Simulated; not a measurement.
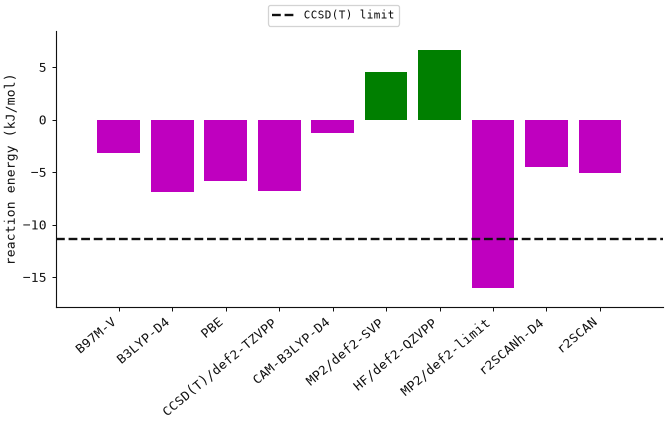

Electronic reaction energy of C₂H₃ClF₂ (FCC(F)Cl) + HI (I) → C₂H₃F₂I (FCC(F)I) + HCl (Cl) (SMILES in brackets) at several levels (functionals in def2-TZVPP unless a basis is named), isolated molecules at PBE0-D4 triple-zeta geometries, minima by their frequencies, no zero-point or thermal terms. The line is frozen-core CCSD(T) at the basis limit (MP2 extrapolated from triple and quadruple zeta, plus CCSD(T) less MP2 in a smaller set). No dispersion term is added to PBE and r2SCAN. The distance of CCSD(T)/def2-TZVPP and MP2/def2-SVP to the limit includes basis error. Core potentials past Kr. The limit lies 4.5 kJ/mol from CCSD(T)/def2-TZVPP, so the line itself is uncertain by a part of that.

> What range do the values span, the line included?

From −16.0 kJ/mol (MP2/def2-limit) to 6.6 kJ/mol (HF/def2-QZVPP).

> Which level comes closest to the line (CCSD(T) limit), and which misses most?

Closest B3LYP-D4 (−6.9 kJ/mol) and CCSD(T)/def2-TZVPP (−6.8 kJ/mol), against −11.3 kJ/mol; farthest HF/def2-QZVPP (6.6 kJ/mol).

Known limits of this run: outer-core shells are correlated without core-valence functions, which makes the correlated values less sure; spin-orbit coupling is left out, and with I it can shift these values; one conformer of each flexible molecule.
